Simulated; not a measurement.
# Run report: ZnSe$_{2}$, geometry relaxation (part 1 of 2)

ZnSe$_{2}$ (3 atoms in the cell), computed with DFT PBE, scalar-relativistic, plane waves, PAW, no spin polarisation.

The structure was made by a generator, so it may or may not be a known phase.

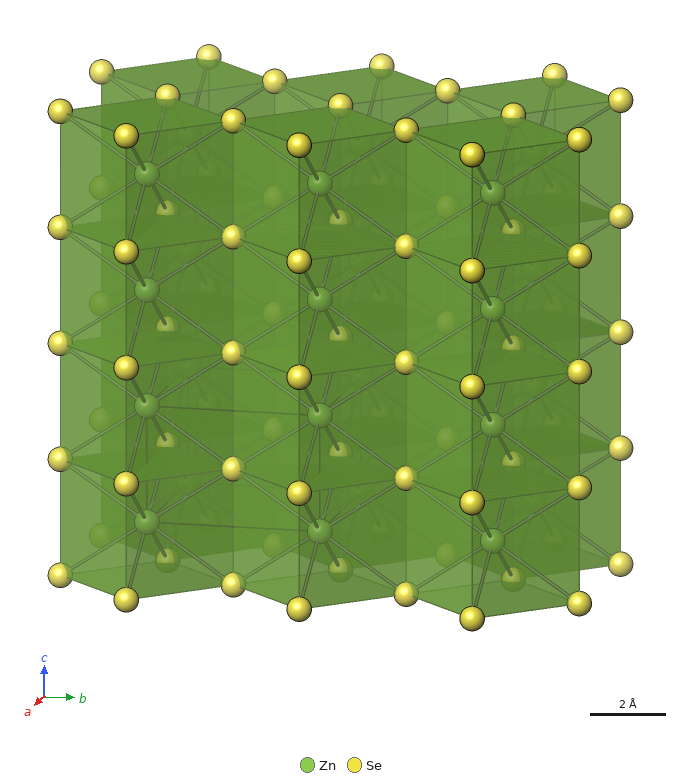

Fig. 1: The structure as given in the input (polyhedral view of the cell of the calculation, repeated 1 × 2 × 3, seen slightly off an axis; polyhedra are completed across the faces of the cell).

## Key numbers

- outcome: converged
- space group (tolerance 0.01 Å): P4/mmm (123)
- electrons treated: 44
- free energy: −14256.9097 eV
- Fermi energy: 8.659 eV
- gap on the k-point mesh: none (metallic)
- pressure: 0.08 GPa
- final volume: 66.10 Å³
- largest force (length of the vector) at the end: under 0.001 eV/Å
- final cell: a = 4.192 Å, b = 4.192 Å, c = 3.762 Å, α = 90.00°, β = 90.00°, γ = 90.00°
- hardware: 1 thread of Intel Xeon (Granite Rapids), 176 GiB of memory available, shared host
- wall time: 13 s
- peak memory: 0.39 GiB

## The input
```yaml
crystal:
  lattice:
    - [4.78338815, 0.0, 0.0]
    - [0.0, 4.78338815, 0.0]
    - [0.0, 0.0, 3.20502327]
  atoms:
    - { symbol: Zn, position: [0.0, 0.0, 0.0] }
    - { symbol: Se, position: [0.0, 0.5, 0.5] }
    - { symbol: Se, position: [0.5, 0.0, 0.5] }
basis:
  ecutwfc: 420
kpoints:
  mp_grid: { grid: [4, 4, 6] }
hamiltonian:
  xc: pbe
scf:
  occupations: { method: gaussian, width: 0.1 }
  lower_state_search: "off"
output:
  forces: true
  stress: true
  eigenvalues: true
relax:
  adjacent_minimum: "off"
  f_tol: 0.04
  max_steps: 70
  cell: { stress_tol: 0.4 }
```

Run as:
```bash
dft run input.yaml --threads 1 --pin off --max-ram 2560MiB --backend cpu --events-out ev --progress --plain --runs-dir out
```

## Output
```
Engine: dft, x86_64-unknown-linux-gnu
Pseudopotentials: kind: paw
Pseudopotential: Zn, paw, valence charge 12, recommended cutoff 420 eV (normal), Zn.paw
Pseudopotential: Se, paw, valence charge 16, recommended cutoff 420 eV (normal), Se.paw
Functional definition: PBE
  parameter kappa = 0.804
  parameter beta = 0.06672455060314922
  exchange = pbe_x(kappa = kappa, mu = beta*pi^2/3)
  correlation = pbe_c(beta = beta)
Crystal: 3 atoms, lattice volume = 73.334 Å³
Basis set: ecut = 420 eV, 1435 PW (Γ), exchange–correlation on 64×64×48 points (8 copies of the dense FFT grid, shifted against one another)
Bands: 27, of which v1, the nominal top of the filled ones, is band 22 counted from 1 (21 counted from 0)
Symmetry: 16 space group operations
Space group: P4/mmm (ITA 123), of the structure as read, at distance tolerance 4.2e-5 Å
k-points: 24 of 96
Non-local potential: Zn, projectors of the file, l = 0: 2, l = 1: 2, l = 2: 3, l = 3: 1
Non-local potential: Se, projectors of the file, l = 0: 2, l = 1: 2, l = 2: 3, l = 3: 1
PAW form: soft (Blöchl's): semilocal exchange-correlation on the pseudo side does not see the compensation charge
PAW one-centre angular grid: Zn, 590 points (default); XC on 64 Gauss nodes
PAW one-centre angular grid: Se, 590 points (default); XC on 64 Gauss nodes
Initial density: superposition of atomic densities (neutral atoms: chi_scale 0, normalization atom), corrected by the library's trained network
Initial wavefunctions: pseudopotential atomic-orbital guess
Functional: x = pbe(κ = 0.804, μ = 0.2195149727645171), c = pbe(β = 0.06672455060314922)
SCF iter   1: F=—  HF=-14256.394373 eV  |F-HF|=—  |Δ(HF+E_count)|=         —  Δρ=4.64e-3  dr2=2.18e-2  ethr=1.77e-3  ⟨swp⟩=5.4  Hψ=2623  notcnv=0
preconditioner: auto → LDOS  [insulator: Δε(μ)=0.113 eV  Ē_g=10.148 eV  σ=0.100 eV  W_gap=0.58  n_scr=18 (ndim 8)  ℏωp=21.2 eV  f_vac=0.092  D(μ)=2.26/eV (n_scr^D=18)  ε∞_Penn≈5.4  β→1.0]
SCF iter   2: F=—  HF=-14256.389074 eV  |F-HF|=—  |Δ(HF+E_count)|=   5.30e-3  Δρ=2.80e-3  dr2=4.50e-3  ethr=4.94e-5  ⟨swp⟩=2.0  Hψ=1216  notcnv=0  defer=9
SCF iter   3: F=—  HF=-14256.387794 eV  |F-HF|=—  |Δ(HF+E_count)|=   1.28e-3  Δρ=1.27e-3  dr2=5.80e-4  ethr=1.02e-5  ⟨swp⟩=2.0  Hψ=1093  notcnv=0  defer=10
SCF iter   4: F=—  HF=-14256.387418 eV  |F-HF|=—  |Δ(HF+E_count)|=   3.76e-4  Δρ=1.40e-4  dr2=1.49e-5  ethr=1.32e-6  ⟨swp⟩=2.2  Hψ=951  notcnv=0  defer=10
SCF iter   5: F=—  HF=-14256.387389 eV  |F-HF|=—  |Δ(HF+E_count)|=   2.89e-5  Δρ=5.47e-5  dr2=1.22e-6  ethr=3.40e-8  ⟨swp⟩=2.4  Hψ=1018  notcnv=0  defer=10
SCF iter   6: F=-14256.387392 eV  HF=-14256.387392 eV  |F-HF|=1.01e-7  |Δ(HF+E_count)|=   2.48e-6  Δρ=1.17e-5  dr2=7.55e-8  ethr=2.27e-10  ⟨swp⟩=5.2  Hψ=3255  notcnv=0
SCF 1 converged in 6 iterations: F = -14256.387392 eV  dr2 = 7.55e-8
  greatest PAW one-centre occupation: 1.000 electrons in one spin orbital (limit 2), on the Se atom at site 2 (counted from 0), in its partial waves of l = 2
relax step   1: F+E_penalty+E_count = -14256.38739197 eV  Δ(F+E_penalty+E_count) = +0.000e0 eV  max|allowed force component| = 4.207e-30 eV/Å  Δτ_max = 0.0000 Å  P = -4.804 GPa  Ω = 73.334 Å³  (6 SCF iters, dr2 threshold 1.00e-7 eV, accepted)
Crystal: 3 atoms, lattice volume = 65.747 Å³
Basis set: ecut = 420 eV, 1251 PW (Γ), exchange–correlation on 64×64×48 points (8 copies of the dense FFT grid, shifted against one another)
Initial density: handed on by an earlier stage of this run
Initial wavefunctions: those handed on with the density
iter 1 solved again at ethr=1.31e-4 eV; its pass at ethr=3.10e-3 eV (dr2=5.78e-2 eV) is discarded
SCF iter   1: F=—  HF=-14256.571680 eV  |F-HF|=—  |Δ(HF+E_count)|=         —  Δρ=6.07e-3  dr2=5.71e-2  ethr=1.31e-4  ⟨swp⟩=1.8  Hψ=3496  notcnv=0
preconditioner: auto → LDOS  [metal: Δε(μ)=0.050 eV  Ē_g=10.706 eV  σ=0.100 eV  W_gap=0.27  n_scr=18 (ndim 8)  ℏωp=22.4 eV  f_vac=0.069  D(μ)=1.33/eV (n_scr^D=4)  β→1.0]
SCF iter   2: F=—  HF=-14256.562791 eV  |F-HF|=—  |Δ(HF+E_count)|=   8.89e-3  Δρ=6.73e-3  dr2=2.07e-2  ethr=1.30e-4  ⟨swp⟩=2.0  Hψ=1033  notcnv=0
SCF iter   3: F=—  HF=-14256.557637 eV  |F-HF|=—  |Δ(HF+E_count)|=   5.15e-3  Δρ=2.74e-3  dr2=3.41e-3  ethr=4.71e-5  ⟨swp⟩=2.0  Hψ=1168  notcnv=0  defer=11
SCF iter   4: F=—  HF=-14256.555595 eV  |F-HF|=—  |Δ(HF+E_count)|=   2.04e-3  Δρ=3.06e-4  dr2=8.24e-5  ethr=7.75e-6  ⟨swp⟩=2.0  Hψ=829  notcnv=0  defer=11
SCF iter   5: F=—  HF=-14256.555543 eV  |F-HF|=—  |Δ(HF+E_count)|=   5.18e-5  Δρ=5.70e-5  dr2=2.42e-6  ethr=1.87e-7  ⟨swp⟩=2.0  Hψ=970  notcnv=0  defer=11
SCF iter   6: F=-14256.555543 eV  HF=-14256.555543 eV  |F-HF|=2.04e-8  |Δ(HF+E_count)|=   6.95e-9  Δρ=1.18e-5  dr2=1.10e-7  ethr=6.82e-10  ⟨swp⟩=8.2  Hψ=3418  notcnv=0
SCF 2 converged in 6 iterations: F = -14256.555543 eV  dr2 = 1.10e-7
  greatest PAW one-centre occupation: 1.000 electrons in one spin orbital (limit 2), on the Se atom at site 1 (counted from 0), in its partial waves of l = 2
relax step   2: F+E_penalty+E_count = -14256.55554341 eV  Δ(F+E_penalty+E_count) = -1.682e-1 eV  max|allowed force component| = 3.681e-30 eV/Å  Δτ_max = 0.0000 Å  P = +0.060 GPa  Ω = 65.747 Å³  energy of the carried Pulay correction = +1.598e-3 eV  (6 SCF iters, dr2 threshold 3.00e-7 eV, accepted)
Crystal: 3 atoms, lattice volume = 63.548 Å³
Basis set: ecut = 420 eV, 1267 PW (Γ), exchange–correlation on 64×64×48 points (8 copies of the dense FFT grid, shifted against one another)
iter 1 solved again at ethr=5.91e-5 eV; its pass at ethr=3.10e-3 eV (dr2=2.60e-2 eV) is discarded
SCF iter   1: F=—  HF=-14256.715709 eV  |F-HF|=—  |Δ(HF+E_count)|=         —  Δρ=6.95e-3  dr2=2.35e-2  ethr=5.91e-5  ⟨swp⟩=2.0  Hψ=4282  notcnv=0
preconditioner: auto → LDOS  [insulator: Δε(μ)=0.112 eV  Ē_g=10.773 eV  σ=0.100 eV  W_gap=0.50  n_scr=18 (ndim 8)  ℏωp=22.8 eV  f_vac=0.063  D(μ)=1.58/eV (n_scr^D=10)  ε∞_Penn≈5.5  β→1.0]
SCF iter   2: F=—  HF=-14256.711496 eV  |F-HF|=—  |Δ(HF+E_count)|=   4.21e-3  Δρ=2.92e-3  dr2=5.84e-3  ethr=5.35e-5  ⟨swp⟩=2.0  Hψ=1041  notcnv=0
SCF iter   3: F=—  HF=-14256.709688 eV  |F-HF|=—  |Δ(HF+E_count)|=   1.81e-3  Δρ=7.64e-4  dr2=2.06e-4  ethr=1.33e-5  ⟨swp⟩=2.0  Hψ=1006  notcnv=0  defer=1
SCF iter   4: F=—  HF=-14256.709640 eV  |F-HF|=—  |Δ(HF+E_count)|=   4.83e-5  Δρ=5.33e-4  dr2=1.13e-4  ethr=4.69e-7  ⟨swp⟩=3.0  Hψ=1237  notcnv=0  defer=1
SCF iter   5: F=—  HF=-14256.709608 eV  |F-HF|=—  |Δ(HF+E_count)|=   3.22e-5  Δρ=2.57e-4  dr2=2.73e-5  ethr=2.56e-7  ⟨swp⟩=2.0  Hψ=779  notcnv=0  defer=1
SCF iter   6: F=—  HF=-14256.709599 eV  |F-HF|=—  |Δ(HF+E_count)|=   8.44e-6  Δρ=6.51e-5  dr2=1.84e-6  ethr=6.20e-8  ⟨swp⟩=2.0  Hψ=942  notcnv=0  defer=1
SCF iter   7: F=-14256.709599 eV  HF=-14256.709599 eV  |F-HF|=3.81e-8  |Δ(HF+E_count)|=   4.68e-7  Δρ=7.63e-6  dr2=3.31e-8  ethr=6.82e-10  ⟨swp⟩=8.5  Hψ=3593  notcnv=0
SCF 3 converged in 7 iterations: F = -14256.709599 eV  dr2 = 3.31e-8
relax step   3: F+E_penalty+E_count = -14256.70959870 eV  Δ(F+E_penalty+E_count) = -1.541e-1 eV  max|allowed force component| = 1.067e-30 eV/Å  Δτ_max = 0.0000 Å  P = +1.718 GPa  Ω = 63.548 Å³  energy of the carried Pulay correction = +2.108e-3 eV  (7 SCF iters, dr2 threshold 3.00e-7 eV, accepted)
Crystal: 3 atoms, lattice volume = 63.498 Å³
Basis set: ecut = 420 eV, 1243 PW (Γ), exchange–correlation on 64×64×48 points (8 copies of the dense FFT grid, shifted against one another)
iter 1 solved again at ethr=4.59e-5 eV; its pass at ethr=3.10e-3 eV (dr2=2.02e-2 eV) is discarded
SCF iter   1: F=—  HF=-14256.826895 eV  |F-HF|=—  |Δ(HF+E_count)|=         —  Δρ=5.77e-3  dr2=1.87e-2  ethr=4.59e-5  ⟨swp⟩=2.0  Hψ=4442  notcnv=0
preconditioner: auto → LDOS  [metal: Δε(μ)=0.091 eV  Ē_g=10.719 eV  σ=0.100 eV  W_gap=0.47  n_scr=18 (ndim 8)  ℏωp=22.8 eV  f_vac=0.064  D(μ)=2.09/eV (n_scr^D=18)  β→1.0]
SCF iter   2: F=—  HF=-14256.823168 eV  |F-HF|=—  |Δ(HF+E_count)|=   3.73e-3  Δρ=2.66e-3  dr2=3.69e-3  ethr=4.25e-5  ⟨swp⟩=2.0  Hψ=1032  notcnv=0
SCF iter   3: F=—  HF=-14256.822090 eV  |F-HF|=—  |Δ(HF+E_count)|=   1.08e-3  Δρ=8.35e-4  dr2=2.36e-4  ethr=8.40e-6  ⟨swp⟩=3.5  Hψ=1314  notcnv=0
SCF iter   4: F=—  HF=-14256.821963 eV  |F-HF|=—  |Δ(HF+E_count)|=   1.27e-4  Δρ=3.01e-4  dr2=5.31e-5  ethr=5.36e-7  ⟨swp⟩=3.6  Hψ=1361  notcnv=0
SCF iter   5: F=—  HF=-14256.821951 eV  |F-HF|=—  |Δ(HF+E_count)|=   1.20e-5  Δρ=9.34e-5  dr2=5.02e-6  ethr=1.21e-7  ⟨swp⟩=2.1  Hψ=950  notcnv=0
SCF iter   6: F=—  HF=-14256.821950 eV  |F-HF|=—  |Δ(HF+E_count)|=   8.46e-7  Δρ=2.64e-5  dr2=4.44e-7  ethr=1.14e-8  ⟨swp⟩=2.2  Hψ=1213  notcnv=0
SCF iter   7: F=-14256.821950 eV  HF=-14256.821950 eV  |F-HF|=1.87e-9  |Δ(HF+E_count)|=   6.31e-8  Δρ=3.15e-6  dr2=6.23e-9  ethr=6.82e-10  ⟨swp⟩=7.5  Hψ=3551  notcnv=0
SCF 4 converged in 7 iterations: F = -14256.821950 eV  dr2 = 6.23e-9
relax step   4: F+E_penalty+E_count = -14256.82195041 eV  Δ(F+E_penalty+E_count) = -1.124e-1 eV  max|allowed force component| = 3.024e-30 eV/Å  Δτ_max = 0.0000 Å  P = +2.051 GPa  Ω = 63.498 Å³  energy of the carried Pulay correction = +2.132e-3 eV  (7 SCF iters, dr2 threshold 3.00e-7 eV, accepted)
Crystal: 3 atoms, lattice volume = 64.975 Å³
Basis set: ecut = 420 eV, 1241 PW (Γ), exchange–correlation on 64×64×48 points (8 copies of the dense FFT grid, shifted against one another)
iter 1 solved again at ethr=1.37e-5 eV; its pass at ethr=3.10e-3 eV (dr2=6.01e-3 eV) is discarded
SCF iter   1: F=—  HF=-14256.893386 eV  |F-HF|=—  |Δ(HF+E_count)|=         —  Δρ=3.07e-3  dr2=6.01e-3  ethr=1.37e-5  ⟨swp⟩=2.3  Hψ=4794  notcnv=0
preconditioner: auto → LDOS  [insulator: Δε(μ)=0.117 eV  Ē_g=10.598 eV  σ=0.100 eV  W_gap=0.55  n_scr=18 (ndim 8)  ℏωp=22.6 eV  f_vac=0.072  D(μ)=1.81/eV (n_scr^D=10)  ε∞_Penn≈5.5  β→1.0]
SCF iter   2: F=—  HF=-14256.892055 eV  |F-HF|=—  |Δ(HF+E_count)|=   1.33e-3  Δρ=9.49e-4  dr2=5.73e-4  ethr=1.37e-5  ⟨swp⟩=2.0  Hψ=939  notcnv=0
SCF iter   3: F=—  HF=-14256.891900 eV  |F-HF|=—  |Δ(HF+E_count)|=   1.55e-4  Δρ=1.44e-4  dr2=1.32e-5  ethr=1.30e-6  ⟨swp⟩=2.2  Hψ=1175  notcnv=0
SCF iter   4: F=—  HF=-14256.891909 eV  |F-HF|=—  |Δ(HF+E_count)|=   9.90e-6  Δρ=2.80e-5  dr2=3.70e-7  ethr=3.01e-8  ⟨swp⟩=2.9  Hψ=1267  notcnv=0
SCF iter   5: F=-14256.891909 eV  HF=-14256.891909 eV  |F-HF|=1.67e-7  |Δ(HF+E_count)|=   2.31e-7  Δρ=1.76e-5  dr2=1.07e-7  ethr=6.82e-10  ⟨swp⟩=8.6  Hψ=3846  notcnv=0
SCF 5 converged in 5 iterations: F = -14256.891909 eV  dr2 = 1.07e-7
relax step   5: F+E_penalty+E_count = -14256.89190901 eV  Δ(F+E_penalty+E_count) = -6.996e-2 eV  max|allowed force component| = 2.465e-31 eV/Å  Δτ_max = 0.0000 Å  P = +0.725 GPa  Ω = 64.975 Å³  energy of the carried Pulay correction = +1.809e-3 eV  (5 SCF iters, dr2 threshold 3.00e-7 eV, accepted)
Crystal: 3 atoms, lattice volume = 65.670 Å³
Basis set: ecut = 420 eV, 1265 PW (Γ), exchange–correlation on 64×64×48 points (8 copies of the dense FFT grid, shifted against one another)
iter 1 solved again at ethr=7.37e-6 eV; its pass at ethr=3.10e-3 eV (dr2=3.24e-3 eV) is discarded
SCF iter   1: F=—  HF=-14256.905814 eV  |F-HF|=—  |Δ(HF+E_count)|=         —  Δρ=2.21e-3  dr2=2.76e-3  ethr=7.37e-6  ⟨swp⟩=3.0  Hψ=4596  notcnv=0
preconditioner: auto → LDOS  [metal: Δε(μ)=0.056 eV  Ē_g=10.531 eV  σ=0.100 eV  W_gap=0.30  n_scr=18 (ndim 8)  ℏωp=22.4 eV  f_vac=0.074  D(μ)=2.10/eV (n_scr^D=18)  β→1.0]
SCF iter   2: F=—  HF=-14256.905191 eV  |F-HF|=—  |Δ(HF+E_count)|=   6.23e-4  Δρ=8.42e-4  dr2=4.04e-4  ethr=6.28e-6  ⟨swp⟩=2.0  Hψ=935  notcnv=0
SCF iter   3: F=—  HF=-14256.905081 eV  |F-HF|=—  |Δ(HF+E_count)|=   1.10e-4  Δρ=1.05e-4  dr2=8.57e-6  ethr=9.19e-7  ⟨swp⟩=2.2  Hψ=1120  notcnv=0
SCF iter   4: F=—  HF=-14256.905111 eV  |F-HF|=—  |Δ(HF+E_count)|=   3.01e-5  Δρ=8.04e-5  dr2=2.35e-6  ethr=1.95e-8  ⟨swp⟩=3.0  Hψ=1549  notcnv=0
SCF iter   5: F=-14256.905109 eV  HF=-14256.905109 eV  |F-HF|=1.05e-7  |Δ(HF+E_count)|=   1.62e-6  Δρ=1.82e-5  dr2=1.08e-7  ethr=6.82e-10  ⟨swp⟩=6.6  Hψ=4392  notcnv=0
SCF 6 converged in 5 iterations: F = -14256.905109 eV  dr2 = 1.08e-7
relax step   6: F+E_penalty+E_count = -14256.90510923 eV  Δ(F+E_penalty+E_count) = -1.320e-2 eV  max|allowed force component| = 3.944e-31 eV/Å  Δτ_max = 0.0000 Å  P = +0.309 GPa  Ω = 65.670 Å³  energy of the carried Pulay correction = +1.660e-3 eV  (5 SCF iters, dr2 threshold 3.00e-7 eV, accepted)
Crystal: 3 atoms, lattice volume = 66.102 Å³
Basis set: ecut = 420 eV, 1297 PW (Γ), exchange–correlation on 64×64×48 points (8 copies of the dense FFT grid, shifted against one another)
iter 1 solved again at ethr=4.69e-7 eV; its pass at ethr=3.10e-3 eV (dr2=2.06e-4 eV) is discarded
```
